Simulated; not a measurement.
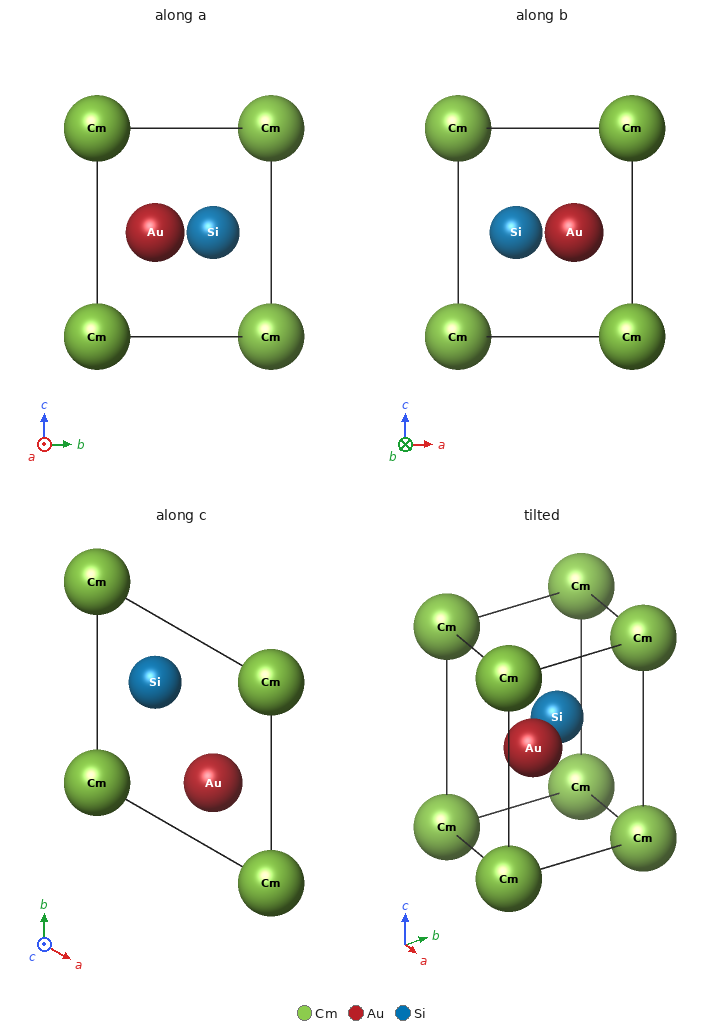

A spheres-only rendering, viewed along the a axis, along the b axis, along the c axis and slightly off an axis. The wireframe shows the conventional unit cell.

Lattice parameters: a = 4.402 Å, b = 4.402 Å, c = 4.559 Å, α = 90.00°, β = 90.00°, γ = 120.00°.

Q: Give the structure in the form of a table of Wyckoff sites.

A: Space group P-6m2 (No. 187).
| atom | site | x | y | z |
| --- | --- | --- | --- | --- |
| Cm | 1a | 0.0000 | 0.0000 | 0.0000 |
| Au | 1f | 0.6667 | 0.3333 | 0.5000 |
| Si | 1d | 0.3333 | 0.6667 | 0.5000 |

Origin of the cell: a structure type filled with these elements by a generator (whether the compound takes this form wasn't checked). It was relaxed with DFT PBEsol, scalar-relativistic, plane waves, PAW under a constraint or pressure on the cell, so some stress remains.

At this level of theory the cell isn't at rest (stretched, at -13 GPa), so its distances can differ from those at equilibrium, the more so the softer the solid.

Run time: the PBEsol fixed-volume relaxation behind this (3 atoms in its input) took 8.6 s of wall time on 4 threads of Arm Neoverse V1, with a peak memory of 0.48 GiB. The host was shared, so the time is rough. The program was a development build.
